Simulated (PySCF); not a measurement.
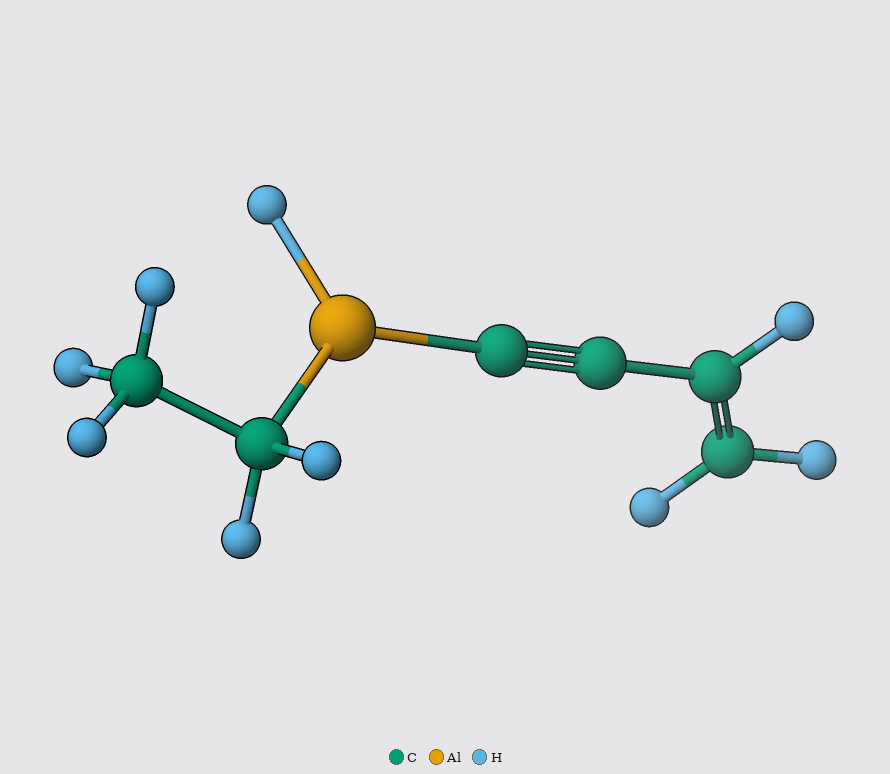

Computed geometry: GFN2-xTB optimisation. No frequency run is at hand to confirm it as a minimum. Properties computed with ωB97X-D/def2-SVPD, gas phase (PySCF 2.14.0). Excitations: vertical, linear response.

What does the calculation give?

The species is C6H9Al (`C=CC#[C][AlH][CH2]C`).
- dipole moment: 0.94 D
- HOMO energy (Kohn–Sham orbital): −8.72 eV
- LUMO energy (Kohn–Sham orbital): 0.21 eV
- HOMO–LUMO gap: 8.92 eV
- mean static polarisability: 105.9 bohr³
- lowest vertical singlet excitation: 4.50 eV
- its oscillator strength: 0.011
- brightest of the 8 lowest singlets: 6.18 eV
- its oscillator strength: 0.81

The geometry is semi-empirical. Around Al such bond lengths and angles can be off by a tenth of an ångström or more and by several degrees, and values that hang on the shape move with them.

The TDDFT wB97X-D/def2-SVPD run behind this (16 atoms in its input) took 72 s of wall time on one thread of Intel Xeon at 2.7 GHz, with a peak memory of 0.95 GiB. The host was shared, so the time is rough.
